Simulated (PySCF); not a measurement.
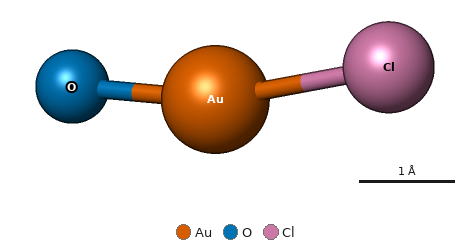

*The input geometry (ball-and-stick view, seen at a tilt). Sticks mark near contacts.*

Bond lengths as drawn: Au–Cl 2.18 Å and Au–O 1.81 Å.

Run report: AuOCl, frequency calculation

AuOCl, computed with RKS-based PBE0, Au def2-TZVP with ECP60, O def2-TZVP, Cl def2-TZVP; non-relativistic Hamiltonian with a scalar-relativistic core potential; density fitting (PySCF 2.14.0).

The input
```python
from pyscf import gto, scf, dft
mol = gto.M(atom='''
Au    -0.185973     0.000000    -0.063546
O     -1.990570     0.000000     0.008291
Cl     1.958013     0.000000     0.354137''',
    basis={'Au': 'def2-TZVP', 'O': 'def2-TZVP', 'Cl': 'def2-TZVP'},
    ecp={'Au': 'def2-TZVP'},
    charge=0, spin=0)
mf = dft.RKS(mol, xc='PBE0')
mf.grids.atom_grid = (75, 302)
aux = {'Au': 'def2-universal-JKFIT', 'O': 'def2-universal-JKFIT', 'Cl': 'def2-universal-JKFIT'}
mf = mf.density_fit(auxbasis=aux)
mf.conv_tol = 1e-09
mf.diis_space = 10
mf.max_cycle = 60
mf.verbose = 4
mf.kernel()
```

The script is an equivalent of the set-up of the self-consistent field. The run itself was carried out by a driver, which started from the orbitals of the step before it where there was one and computed the further properties.

Command:
```bash
OMP_NUM_THREADS=2 python axn.py task.json out
```

The program's output
```
init E= -670.857121625784
  HOMO = -0.3074848823032  LUMO = -0.236517756565347  gap/eV = 1.93111
cycle= 1 E= -670.857121625319  delta_E= 4.64e-10  |g|= 4.6e-05  |ddm|= 5.06e-05
  HOMO = -0.307492904277942  LUMO = -0.236529148380597  gap/eV = 1.93102
cycle= 2 E= -670.857121617724  delta_E= 7.6e-09  |g|= 0.000182  |ddm|= 0.000159
  HOMO = -0.307487490176222  LUMO = -0.23652117884578  gap/eV = 1.93109
cycle= 3 E= -670.857121625728  delta_E= -8e-09  |g|= 3.01e-05  |ddm|= 0.000125
  HOMO = -0.307486893829  LUMO = -0.236520505711672  gap/eV = 1.93109
cycle= 4 E= -670.857121625912  delta_E= -1.84e-10  |g|= 2.35e-06  |ddm|= 2.18e-05
  HOMO = -0.307486859021836  LUMO = -0.236520475773874  gap/eV = 1.93109
cycle= 5 E= -670.857121625924  delta_E= -1.21e-11  |g|= 2.15e-06  |ddm|= 9.09e-06
  HOMO = -0.307486879556092  LUMO = -0.236520505546436  gap/eV = 1.93109
Extra cycle  E= -670.857121625947  delta_E= -2.27e-11  |g|= 2.13e-06  |ddm|= 1.63e-05
converged SCF energy = -670.857121625947
```

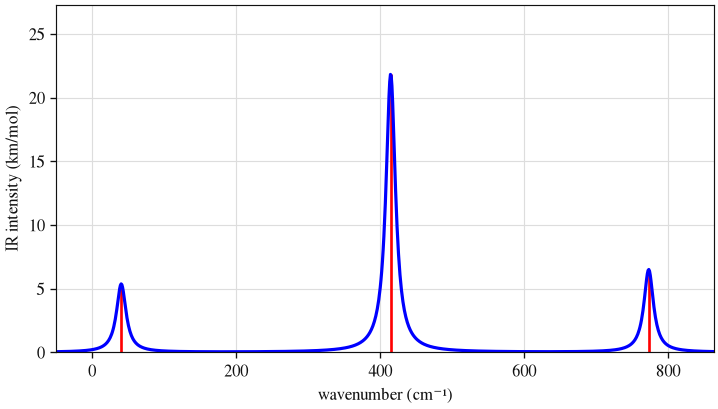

*Harmonic infrared spectrum, unscaled: sticks (degenerate modes added up, dark ones marked on the axis) with a Lorentzian envelope of 16 cm⁻¹ full width, scaled to the tallest stick.*

3 modes from 41 to 773 cm⁻¹, none imaginary. The strongest line is at 415 cm⁻¹ (22 km/mol). All modes, in cm⁻¹ (km/mol): 41 (5.4), 415 (22), 773 (6.5).

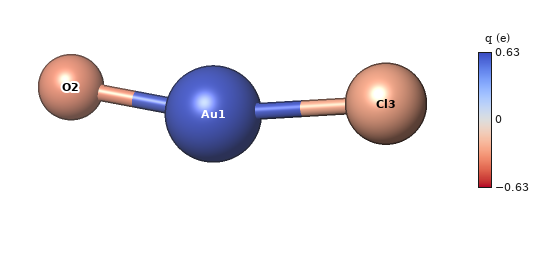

*Mulliken charges, as the colour of each atom (ball-and-stick view, seen at a tilt; atoms are numbered from 1 in the order of the input).*

By element: Au +0.60, O −0.34 and Cl −0.26 e.

Key numbers

| quantity | value |
| --- | --- |
| outcome | converged |
| total energy | −670.857122 hartree |
| HOMO | −8.37 eV |
| LUMO | −6.44 eV |
| zero-point energy | 0.002802 hartree |
| dipole moment | 0.84 D |
| wavenumbers, lowest and highest | 41 and 773 cm⁻¹ |
| hardware | 2 threads of Arm Neoverse N1, 98 GiB of memory available, shared host |
| wall time | 62 s (CPU time 1.9 min) |
| peak memory | 0.99 GiB |
